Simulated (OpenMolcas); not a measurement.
# C3H2F4 (SMILES F/C=C/C(F)(F)F), step by step

We compute a series of 8 runs (UHF/6-31G*, CASSCF(4,4)/6-31G*, CASPT2(4,4)/6-31G*, CASPT2[IPEA 0](4,4)/6-31G*, SC-NEVPT2(4,4)/6-31G*, PC-NEVPT2(4,4)/6-31G*, MC-PDFT[tPBE](4,4)/6-31G*, MC-PDFT[ftPBE](4,4)/6-31G*) of C3H2F4. 

The results are computed with OpenMolcas 26.06.

## Step 1: The structure to begin with

C3H2F4: 9 atoms, total charge 0, spin state singlet. As SMILES, `F/C=C/C(F)(F)F`. The C2–H8 distance was set to 1.625 Å, away from the relaxed value. At this shape a bond of the SMILES string is far longer than usual.

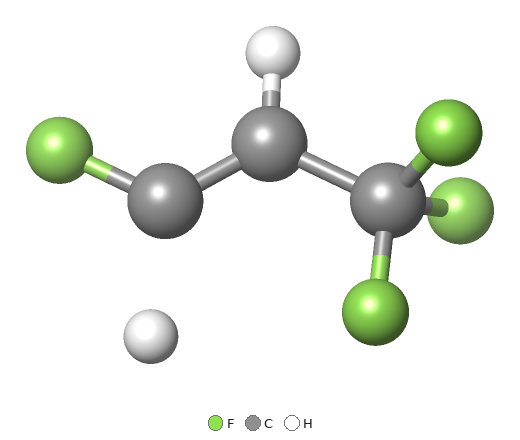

Viewed from a chosen angle; fluorine green, carbon grey, hydrogen white.

## Step 2: A single-point energy at UHF/6-31G(d) (spherical functions) (run 1)

Input file step1.input:

```
* C3H2F4 Hartree-Fock
&GATEWAY
BASLIB=$CurrDir
COORD
9
angstrom
F        0.251385      -1.947177       1.826669
C        0.213615      -1.045117       0.856249
C       -0.584265       0.002893       0.919149
C       -0.627905       1.014583      -0.167311
F       -1.858195       1.111933      -0.691761
F       -0.308085       2.233693       0.290509
F        0.212095       0.732513      -1.170781
H        1.230340      -1.380110      -0.366320
H       -1.240245       0.170093       1.763739
BASIS=6-31Gs
GROUP=NoSym
&SEWARD
&SCF
UHF
SCRAMBLE=0.25
PRORBITALS=1 1
```

The basis set 6-31G* is read from a file made from the Basis Set Exchange's data (not shown).

Launch:

```bash
$ export MOLCAS_MEM=1860
$ pymolcas step1.input > step1.log
```

What it wrote:

```text
--- Start Module: gateway ---
[...]
--- Stop Module: gateway /rc=_RC_ALL_IS_WELL_ ---
--- Start Module: seward ---
[...]
      Basis functions          102
--- Stop Module: seward /rc=_RC_ALL_IS_WELL_ ---
[...]
--- Start Module: scf ---
[...]
       Convergence after  26 Iterations
[...]
::    Total SCF energy                               -512.4030929358
[...]
      Total spin, S                                     0.1579831524
[...]
      Total electronic charge=   56.000000
      Total            charge=   -0.000000
[...]
      Dipole Moment (debye):
      Origin of the operator (angstrom)=   -0.3889    0.3415    0.2240
                   X=  2.9365E-01               Y= -9.3660E-01               Z=  6.0611E-01           Total=  1.1536E+00
      Quadrupole Moment (debye*angstrom):
[...]
--- Stop Module: scf /rc=_RC_ALL_IS_WELL_ ---
[...]
```

Run time: 17 s. Hardware: 1 thread of Arm Neoverse V1, shared host; peak memory 0.57 GiB.

## Step 3: The energy at CASSCF(4,4)/6-31G(d) (spherical functions) (run 2)

Input file step2.input:

```
&GATEWAY
BasLib=$CurrDir
Coord
9
angstrom
F        0.251385      -1.947177       1.826669
C        0.213615      -1.045117       0.856249
C       -0.584265       0.002893       0.919149
C       -0.627905       1.014583      -0.167311
F       -1.858195       1.111933      -0.691761
F       -0.308085       2.233693       0.290509
F        0.212095       0.732513      -1.170781
H        1.230340      -1.380110      -0.366320
H       -1.240245       0.170093       1.763739
Basis=6-31Gs
Group=NoSym
&SEWARD
&RASSCF
FileOrb=$CurrDir/step1.UnaOrb
Spin=1
Nactel=4 0 0
Inactive=26
Ras2=4
OrbListing=Nothing
OrbAppear=Compact
```

The basis set 6-31G* is read from a file made from the Basis Set Exchange's data (not shown).

Launch:

```bash
$ export MOLCAS_MEM=1860
$ pymolcas step2.input > step2.log
```

What it wrote:

```text
--- Start Module: gateway ---
[...]
--- Stop Module: gateway /rc=_RC_ALL_IS_WELL_ ---
--- Start Module: seward ---
[...]
      Basis functions          102
--- Stop Module: seward /rc=_RC_ALL_IS_WELL_ ---
[...]
--- Start Module: rasscf ---
[...]
      Number of active orbitals                  4
[...]
      Spin quantum number                      0.0
[...]
      Active orbitals                            4
[...]
      Number of CSFs                            20
[...]
      Number of root(s) required                 1
[...]
      Convergence after 11 iterations
[...]
      printout of CI-coefficients larger than  0.05 for root  1
      energy=    -512.471229
      conf/sym  1111     Coeff  Weight
             1  2200  -0.95584 0.91362
             6  2020   0.20291 0.04117
            10  udud   0.07960 0.00634
            14  0202   0.19143 0.03665
      Natural orbitals and occupation numbers for root  1
      sym 1:   1.916311   1.907016   0.092695   0.083978
      ************************************************************************************************************************
      *                                                    Final results                                                     *
[...]
::    RASSCF root number  1 Total energy:   -512.47122859
[...]
      Total electronic charge=   56.000000
      Total            charge=   -0.000000
[...]
      Dipole Moment (debye):
      Origin of the operator (angstrom)=   -0.3889    0.3415    0.2240
                   X=  1.5403E-01               Y= -7.5091E-01               Z=  6.1451E-01           Total=  9.8245E-01
      Quadrupole Moment (debye*angstrom):
[...]
--- Stop Module: rasscf /rc=_RC_ALL_IS_WELL_ ---
[...]
```

Run time: 13 s. Hardware: 1 thread of Arm Neoverse V1, shared host; peak memory 0.57 GiB.

Runs 3 to 5 aren't shown in full; the table further down has their settings and results.

## Step 4: The energy at PC-NEVPT2(4,4)/6-31G(d) (spherical functions) (run 6)

Input file step6.inp:

```
* C3H2F4 NEVPT2

&gateway
 baslib=$CurrDir
 coord
 9
 angstrom
 F        0.251385      -1.947177       1.826669
 C        0.213615      -1.045117       0.856249
 C       -0.584265       0.002893       0.919149
 C       -0.627905       1.014583      -0.167311
 F       -1.858195       1.111933      -0.691761
 F       -0.308085       2.233693       0.290509
 F        0.212095       0.732513      -1.170781
 H        1.230340      -1.380110      -0.366320
 H       -1.240245       0.170093       1.763739
 basis=6-31Gs
 group=NoSym

&seward

&rasscf
 fileorb=$CurrDir/step2.RasOrb
 spin=1
 nactel=4 0 0
 inactive=26
 ras2=4
 orblisting=Nothing
 orbappear=Compact

&caspt2
 pc-nevpt2
 frozen=7
```

The basis set 6-31G* is read from a file made from the Basis Set Exchange's data (not shown).

Launch:

```bash
$ export MOLCAS_MEM=1860
$ pymolcas step6.inp > step6.log
```

What it wrote:

```text
--- Start Module: gateway ---
[...]
--- Stop Module: gateway /rc=_RC_ALL_IS_WELL_ ---
[...]
      Basis functions          102
[...]
--- Start Module: rasscf ---
[...]
      Number of active orbitals                  4
[...]
      Spin quantum number                      0.0
[...]
      Active orbitals                            4
[...]
      Number of CSFs                            20
[...]
      Number of root(s) required                 1
[...]
      Convergence after  4 iterations
[...]
      printout of CI-coefficients larger than  0.05 for root  1
      energy=    -512.471229
      conf/sym  1111     Coeff  Weight
             1  2200  -0.95584 0.91362
             6  2020   0.20291 0.04117
            10  udud   0.07960 0.00634
            14  0202   0.19143 0.03665
      Natural orbitals and occupation numbers for root  1
      sym 1:   1.916311   1.907016   0.092695   0.083978
      ************************************************************************************************************************
      *                                                    Final results                                                     *
[...]
::    RASSCF root number  1 Total energy:   -512.47122859
[...]
      Total electronic charge=   56.000000
      Total            charge=   -0.000000
[...]
      Dipole Moment (debye):
      Origin of the operator (angstrom)=   -0.3889    0.3415    0.2240
                   X=  1.5404E-01               Y= -7.5090E-01               Z=  6.1449E-01           Total=  9.8243E-01
      Quadrupole Moment (debye*angstrom):
[...]
--- Stop Module: rasscf /rc=_RC_ALL_IS_WELL_ ---
[...]
--- Start Module: caspt2 ---
[...]
 ###    WARNING: User changed nr of frozen orbitals.                         ###
 ###############################################################################
[...]
      E2 (Variational):          -0.9970028060
[...]
      E2 (Variational):          -0.9966505424
      Total energy:            -513.4678791344
[...]
      Reference weight:           0.79945
[...]
::    PC-NEVPT2 Root  1     Total energy:   -513.46823140
[...]
--- Stop Module: caspt2 /rc=_RC_ALL_IS_WELL_ ---
[...]
```

It took 12 s on 1 thread of Arm Neoverse V1, shared host; peak memory 0.57 GiB.

Run 7 isn't shown in full; the table further down has it.

## Step 5: The energy at MC-PDFT[ftPBE](4,4)/6-31G(d) (spherical functions) (run 8)

Input file step8.input:

```
&gateway
baslib=$CurrDir
coord
9
angstrom
F        0.251385      -1.947177       1.826669
C        0.213615      -1.045117       0.856249
C       -0.584265       0.002893       0.919149
C       -0.627905       1.014583      -0.167311
F       -1.858195       1.111933      -0.691761
F       -0.308085       2.233693       0.290509
F        0.212095       0.732513      -1.170781
H        1.230340      -1.380110      -0.366320
H       -1.240245       0.170093       1.763739
basis=6-31Gs
group=NoSym
&seward
&rasscf
fileorb=$CurrDir/step2.RasOrb
spin=1
nactel=4 0 0
inactive=26
ras2=4
orblisting=Nothing
orbappear=Compact
&mcpdft
ksdft=FT:PBE
```

The basis set 6-31G* is read from a file made from the Basis Set Exchange's data (not shown).

Launch:

```bash
$ export MOLCAS_MEM=1860
$ pymolcas step8.input > step8.log
```

What it wrote:

```text
--- Start Module: gateway ---
[...]
--- Stop Module: gateway /rc=_RC_ALL_IS_WELL_ ---
[...]
      Basis functions          102
[...]
--- Start Module: rasscf ---
[...]
      Number of active orbitals                  4
[...]
      Spin quantum number                      0.0
[...]
      Active orbitals                            4
[...]
      Number of CSFs                            20
[...]
      Number of root(s) required                 1
[...]
      Convergence after  4 iterations
[...]
      printout of CI-coefficients larger than  0.05 for root  1
      energy=    -512.471229
      conf/sym  1111     Coeff  Weight
             1  2200  -0.95584 0.91362
             6  2020   0.20291 0.04117
            10  udud   0.07960 0.00634
            14  0202   0.19143 0.03665
      Natural orbitals and occupation numbers for root  1
      sym 1:   1.916311   1.907016   0.092695   0.083978
      ************************************************************************************************************************
      *                                                    Final results                                                     *
[...]
::    RASSCF root number  1 Total energy:   -512.47122859
[...]
      Total electronic charge=   56.000000
      Total            charge=   -0.000000
[...]
      Dipole Moment (debye):
      Origin of the operator (angstrom)=   -0.3889    0.3415    0.2240
                   X=  1.5404E-01               Y= -7.5090E-01               Z=  6.1449E-01           Total=  9.8243E-01
      Quadrupole Moment (debye*angstrom):
[...]
--- Stop Module: rasscf /rc=_RC_ALL_IS_WELL_ ---
[...]
--- Start Module: mcpdft ---
[...]
 ###    WARNING: Deprecation warning: KSDF should be replaced                ###
 ###    with FUNC keyword                                                    ###
 ###############################################################################
[...]
::    MCPDFT root number  1 Total energy:   -514.37764866
--- Stop Module: mcpdft /rc=_RC_ALL_IS_WELL_ ---
[...]
```

Wall time 11 s (1 thread of Arm Neoverse V1, shared host); peak memory 0.57 GiB.

## Step 6: The series

```tsv
run	level	scramble	active rule	energy (Eh)	dipole moment (D) of the reference	wall time
1	UHF/6-31G* (spherical functions)	0.25	–	-512.403093	1.15	17 s
2	CASSCF(4,4)/6-31G* (spherical functions)	–	uhf natural orbitals	-512.471229	0.98	13 s
3	CASPT2(4,4)/6-31G* (spherical functions)	–	uhf natural orbitals	-513.471776	0.98	13 s
4	CASPT2[IPEA 0](4,4)/6-31G* (spherical functions)	–	uhf natural orbitals	-513.473646	0.98	13 s
5	SC-NEVPT2(4,4)/6-31G* (spherical functions)	–	uhf natural orbitals	-513.467879	0.98	11 s
6	PC-NEVPT2(4,4)/6-31G* (spherical functions)	–	uhf natural orbitals	-513.468231	0.98	12 s
7	MC-PDFT[tPBE](4,4)/6-31G* (spherical functions)	–	uhf natural orbitals	-514.199669	0.98	11 s
8	MC-PDFT[ftPBE](4,4)/6-31G* (spherical functions)	–	uhf natural orbitals	-514.377649	0.98	11 s
```

## Step 7: What came out

```
                                                         quantity          value
                  run 8, MC-PDFT[ftPBE](4,4)/6-31G*: total energy  -514.37765 Eh
run 8, MC-PDFT[ftPBE](4,4)/6-31G*: dipole moment (CASSCF density)         0.98 D
```

In words: Below the UHF energy at the same shape and in the same basis (6-31G*): CASSCF(4,4) -68.1 mEh; CASPT2(4,4) -1068.7 mEh; CASPT2[IPEA 0](4,4) -1070.6 mEh; SC-NEVPT2(4,4) -1064.8 mEh; PC-NEVPT2(4,4) -1065.1 mEh. Active-space methods hold only the correlation inside their space unless a perturbation or CI step follows. Spin contamination of the reference: run 1 ⟨S²⟩ = 0.18. All runs together took 99 s, the longest 17 s.
